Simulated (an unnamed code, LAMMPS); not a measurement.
# Which site? N in place of O in glassy 67P2O5-33MgO (mol %) (80 atoms), part 2 of 5

At which site of glassy 67P2O5-33MgO (mol %) (80 atoms) does N in place of O cost least, and what about the site decides it?

unnamed code; Kohn-Sham DFT, PBE, PAW (set soft_2), plane waves.

The cell: 20 P, 5 Mg and 55 O. The quench rate of 25 K/ps is orders of magnitude faster than experiment. The network of bonds at the start is that of the classical potential that made the cell. The Brillouin zone is sampled at Γ only, in a cell whose shortest periodic width is 10 Å.

So far. Step 2 (Single point at the start): The r.m.s. force at the start is 1.5 eV/Å. Step 3 (Relaxation): The relaxation converged after 35 steps, 10.4 eV below its start, with a largest force component of 0.048 eV/Å.

## Step 4: Single point at the relaxed geometry

One more single point at the end of the walk gives the fuller output and checks the residual forces.

The input, input.yaml:

```yaml
crystal:
  lattice:
    - [9.9517, 0.0, 0.0]
    - [0.0, 9.9517, 0.0]
    - [0.0, 0.0, 9.9517]
  atoms:
    - { symbol: P, position: [0.96008, 0.77197, 0.28161] }
    - { symbol: P, position: [0.28152, 0.06019, 0.85394] }
    - { symbol: P, position: [0.62003, 0.84348, 0.82947] }
    - { symbol: P, position: [0.80523, 0.3801, 0.04201] }
    - { symbol: P, position: [0.65215, 0.12402, 0.94574] }
    - { symbol: P, position: [0.17668, 0.16004, 0.34097] }
    [... 68 atom lines left out ...]
    - { symbol: O, position: [0.56319, 0.80796, 0.69182] }
    - { symbol: O, position: [0.99719, 0.65807, 0.87686] }
    - { symbol: O, position: [0.83519, 0.16522, 0.40126] }
    - { symbol: O, position: [0.63386, 0.34704, 0.39609] }
    - { symbol: O, position: [0.54025, 0.52135, 0.23087] }
    - { symbol: O, position: [0.07204, 0.27062, 0.69123] }
kpoints:
  mp_grid: { grid: [1, 1, 1] }
hamiltonian:
  xc: pbe
scf:
  occupations: { method: fixed }
output:
  forces: true
  stress: true
  populations: intrinsic
  dos:
    method: { smearing: { sigma: 0.1 } }
    de: 0.1
    projected: { site_lists: { Mg: [Mg], O: [O], P: [P] } }
  eigenvalues: true
  write_density: true
  write_potential: true
  volumetric_format: npy
```

Command:

```bash
$ dft run input.yaml --threads 4 --pin off --max-ram 8192MiB --backend cpu --events-out ev --progress --plain --runs-dir out
```

Numbers of over 12 decimals in the logs are rounded to 6 here.

Output:

```text
[...]
Crystal: 80 atoms, lattice volume = 985.580 Å³
Basis set: ecut = 420 eV, 19309 PW (Γ), exchange–correlation on 144×144×144 points (8 copies of the dense FFT grid, shifted against one another)
Bands: 320, of which v1, the nominal top of the filled ones, is band 240 counted from 1 (239 counted from 0)
Symmetry: 1 space group operations
[...]
k-points: 1
[...]
SCF iter   1: F=—  HF=-55971.450142 eV  |F-HF|=—  |Δ(HF+E_count)|=         —  Δρ=3.41e-3  dr2=1.18e-1  ethr=1.77e-3  ⟨swp⟩=6.0  Hψ=1254  notcnv=0  defer=78
[...]
SCF iter   9: F=-55971.443688 eV  HF=-55971.443688 eV  |F-HF|=2.14e-8  |Δ(HF+E_count)|=   4.28e-8  Δρ=2.35e-6  dr2=6.05e-8  ethr=2.08e-11  ⟨swp⟩=26.0  Hψ=3839  notcnv=0
SCF 1 converged in 9 iterations: F = -55971.443688 eV  dr2 = 6.05e-8
[...]
SCF converged after 9 iterations
Free energy (F): -55971.443688 eV
[...]
Internal energy: -55971.443688 eV  (E = F + TS)
E sigma→0 (E₀):  -55971.443688 eV
Fermi energy:    3.891624 eV
[...]
--- Forces (eV/Å), atoms counted from 1 ---
  atom   1  P      0.00476553     0.00106066    -0.00661905
  atom   2  P     -0.02455723    -0.01102246     0.02939551
  atom   3  P     -0.01925453    -0.04866498     0.00087642
  atom   4  P     -0.01206253     0.00631129    -0.01024647
  atom   5  P     -0.00703006     0.00496301    -0.01138135
  atom   6  P     -0.01290406    -0.01968186     0.00126061
  atom   7  P      0.00469389     0.01728742    -0.01516589
  atom   8  P     -0.01840725    -0.04047226     0.00429305
  atom   9  P     -0.00237282     0.00924779    -0.02492472
  atom  10  P      0.01459566    -0.03297308     0.01062921
  atom  11  P      0.02496591     0.00971639    -0.01617239
  atom  12  P     -0.00459631    -0.02455925    -0.00725830
  atom  13  P      0.01451625     0.00518747    -0.01082730
  atom  14  P     -0.01469992    -0.01920081     0.00751371
[...]
atom  79  O      0.00704531     0.00985140     0.00410797
  atom  80  O     -0.00993590     0.00907130     0.00295772
  max |Σ_I F_I| component: 1.44e-4 eV/Å
--- Stress (GPa, compression-positive) ---
        2.998553       1.842783       0.223972
        1.842782      -0.845159      -1.352518
        0.223967      -1.352516      -2.295670
  P = ⅓ Tr σ = -0.0474 GPa (-0.474 kbar)
--- Band table (eV) ---
[...]
--- intrinsic populations: 80 sites ---
  site symbol       q [e]
     0      P      2.8471
     1      P      2.8656
     2      P      2.8393
[...]
79      O      7.0507
  spilling = 0.000000 (of n_electrons = 480.000000)
```

Wall time 15 s (4 threads of Arm Neoverse V2, shared host); peak memory 1.1 GiB; 53 s of CPU time.

Numbers from this run:

- free energy: -55971.4437 eV
- free energy per atom: -699.6430 eV/atom
- SCF cycles: 9
- pressure: -0.04743 GPa
- r.m.s. force component: 0.01299 eV/Å
- longest force: 0.05234 eV/Å
- Fermi energy: 3.892 eV
- gap (highest filled to lowest empty level): 3.454 eV

Intrinsic-atomic-orbital charges by element and coordination:

| element | coordination | atoms | mean charge (e) | spread | least | most |
| --- | --- | --- | --- | --- | --- | --- |
| Mg | all | 5 | 1.64 | 0.0053 | 1.63 | 1.64 |
| O | all | 55 | -0.932 | 0.0893 | -1.08 | -0.831 |
| O | 1 | 5 | -0.952 | 0.0471 | -1.02 | -0.885 |
| O | 2 | 47 | -0.922 | 0.0886 | -1.08 | -0.831 |
| O | 3 | 3 | -1.06 | 0.0106 | -1.08 | -1.05 |
| P | all | 20 | 2.15 | 0.0365 | 2.10 | 2.24 |
| P | 4 | 18 | 2.16 | 0.0361 | 2.10 | 2.24 |
| P | 5 | 1 | 2.14 | 0 | 2.14 | 2.14 |
| P | 6 | 1 | 2.10 | 0 | 2.10 | 2.10 |

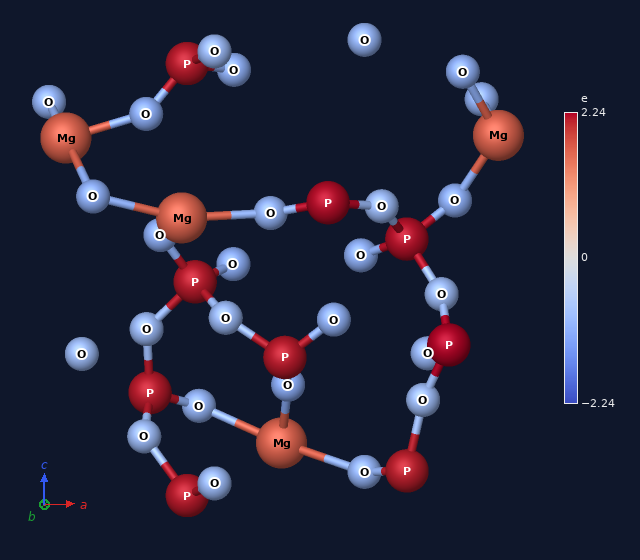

Atoms coloured by intrinsic-atomic-orbital charge. Drawn is a slice 5 Å thick, seen along the normal of the ac plane. Bonds to atoms that aren't drawn are left out.

Density of states as counts of states in windows of 1 eV (from the Fermi level), total and the larger projections:

| from (eV) | to (eV) | total | O p | P p | O s |
| --- | --- | --- | --- | --- | --- |
| -14 | -13 | 3.5 | 1.9 | 0.4 | 0.5 |
| -13 | -12 | 6.1 | 3.5 | 0.7 | 0.7 |
| -12 | -11 | 7.8 | 4.7 | 1.3 | 0.8 |
| -11 | -10 | 9.0 | 5.5 | 1.7 | 0.8 |
| -10 | -9 | 15.5 | 10.2 | 3.6 | 0.7 |
| -9 | -8 | 8.1 | 5.5 | 2.2 | 0.2 |
| -8 | -7 | 6.1 | 4.3 | 0.7 | 0.6 |
| -7 | -6 | 23.5 | 16.9 | 2.6 | 2.6 |
| -6 | -5 | 34.1 | 26.2 | 3.4 | 3.3 |
| -5 | -4 | 44.7 | 38.4 | 2.5 | 2.2 |
| -4 | -3 | 41.3 | 36.8 | 1.7 | 1.5 |
| -3 | -2 | 51.2 | 47.2 | 1.7 | 0.9 |
| -2 | -1 | 56.0 | 52.9 | 1.3 | 0.5 |
| -1 | 0 | 22.2 | 21.4 | 0.3 | 0.1 |
| 0 | 1 | 1.0 | 0.9 | 0.0 | 0.0 |
| 1 | 3 | 0.0 | 0.0 | 0.0 | 0.0 |
| 3 | 4 | 2.0 | 0.3 | 0.3 | 0.4 |
| 4 | 5 | 6.0 | 1.2 | 1.2 | 1.0 |

With fixed occupations the program's Fermi level is the highest filled level; weight inside the gap is the broadening of levels at its edges.

Between -26 and -14 eV lie 110 more states.

The stored curve holds about 440 of the 480 electrons; the rest, give or take the few that broadening carries across the Fermi level, lie in deeper levels below its range.

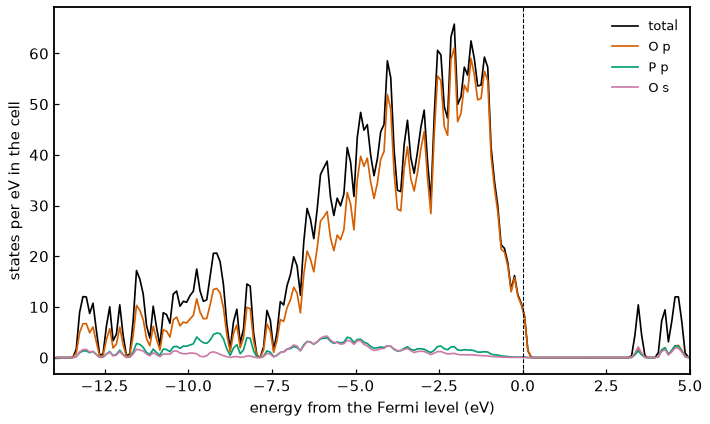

Total and projected density of states, with the broadening of the input.

The levels nearest the highest filled one (over half full), pooled over k-points and spins:

| level less the highest filled one (eV) | occupation |
| --- | --- |
| -0.641 | 2 |
| -0.519 | 2 |
| -0.467 | 2 |
| -0.297 | 2 |
| -0.185 | 2 |
| 0 | 2 |
| 3.45 | 0 |
| 4.22 | 0 |
| 4.52 | 0 |
| 4.69 | 0 |
| 5.31 | 0 |
| 5.59 | 0 |

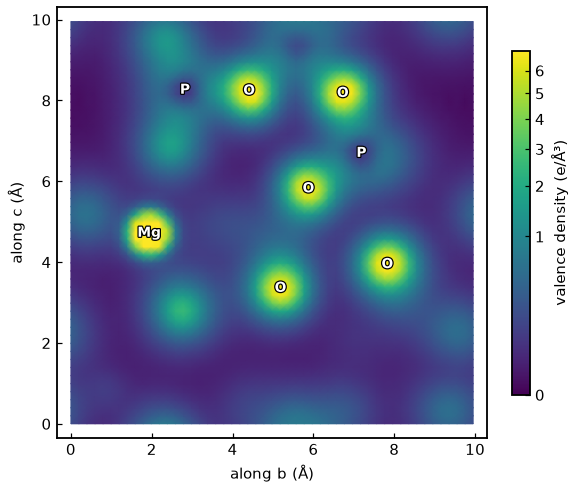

Valence density in the bc plane at fractional x = 0.628, with atoms of P and Mg and O within 0.2 Å of it. It is the smooth field of the valence electrons, not physical close to the nuclei. The map starts off the cell's origin, so that atoms lie inside it. The colour scale is stretched toward low values.

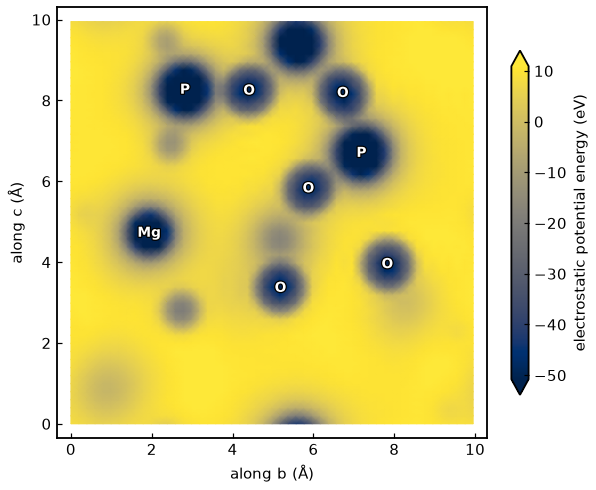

Electrostatic potential energy in the bc plane at fractional x = 0.628, with atoms of P and Mg and O within 0.2 Å of it. With pseudopotentials it is smooth inside the atoms' cores, unlike the true potential. The map starts off the cell's origin, so that atoms lie inside it.

Filled and empty levels are parted by 3.45 eV (at Γ alone); a semilocal functional tends to put such gaps too low. In a disordered cell it changes from sample to sample, and tail or defect levels can set it. Mean intrinsic-atomic-orbital charges: Mg +1.64, O -0.93, P +2.15 e.

(Continued in part 3 of 5.)

[Logs are printed without paths, hosts, clocks, repeated set-up lines and the standing remarks that a program may print on its own settings, such as how far it seeks lower states.]

[Hosts, paths, dates, database ids (printed as entryN), source tags and the programs' standing remarks are cut or masked in the printed files.]
